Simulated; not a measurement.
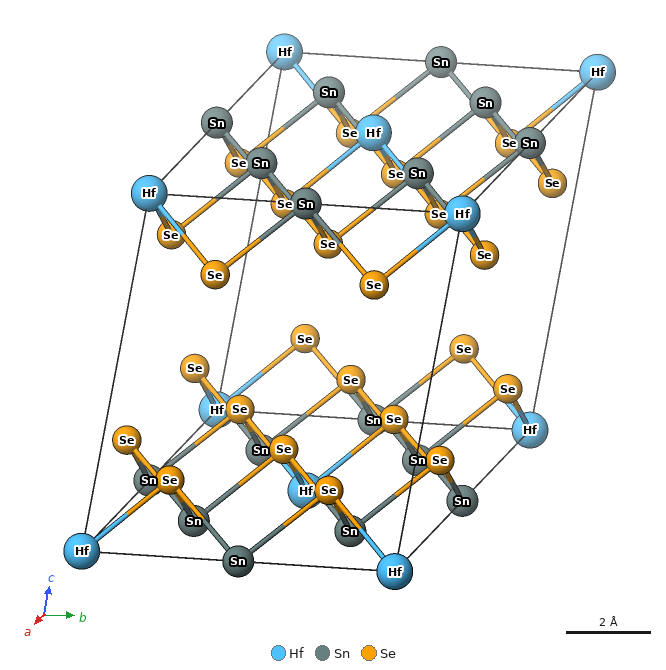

This ball-and-stick model is shown slightly off an axis. The edges of the conventional unit cell are marked.

HfSn3Se8, space group C2/m (No. 12), a = 13.358 Å, b = 7.712 Å, c = 9.749 Å, α = 90.00°, β = 133.17°, γ = 90.00°. The starting point was a structure type filled with these elements by a generator (whether the compound takes this form wasn't checked). Earlier steps of the study, as a rule a relaxation of our own, may have changed the cell and positions, so they can lie some per cent off the listed ones. An electronic-structure calculation with the program was run on it.

This one geometry was computed with an electronic-structure code (DFT, plane waves, PAW) at three levels of theory: PBE, r2SCAN and PBEsol.

**Which level gives the highest pressure at this volume, and what does that say about its equilibrium volume?**

Highest: PBE (0.0 GPa), which points to the largest equilibrium volume. Lowest, with the smallest volume: PBEsol (-2.3 GPa). Levels within 0.5 GPa of each other can't be told apart.

**How does the band gap change with the level of theory?**

PBEsol: a gap of 0.19 eV, indirect; PBE: a gap of 0.25 eV, indirect; r2SCAN: a gap of 0.51 eV, indirect.

**Collect the results in a table.**

| level | cutoff (eV) | k-mesh of the run's cell | gap (eV) | pressure (GPa) |
| --- | --- | --- | --- | --- |
| PBE | 420 | 6×6×6 | 0.25 | 0.0 |
| r2SCAN | 500 | 6×6×6 | 0.51 | -1.6 |
| PBEsol | 420 | 6×6×6 | 0.19 | -2.3 |

Gaps are taken on the k-mesh, the band path or extra points of each run.

Wall-clock times with 12 atoms in the input: PBE single point, 3.5 min; PBEsol single point, 3.7 min; r2SCAN single point, 5.7 min. They ran on 4 threads of Intel Xeon Platinum 8259CL (Skylake/Cascade Lake). Launch command: `dft run input.yaml --threads 4 --pin off --max-ram 8192MiB --backend cpu --events-out ev --progress --plain --runs-dir out`. This isn't a like-for-like benchmark. The hosts were shared, so the times are rough. The program was a development build.
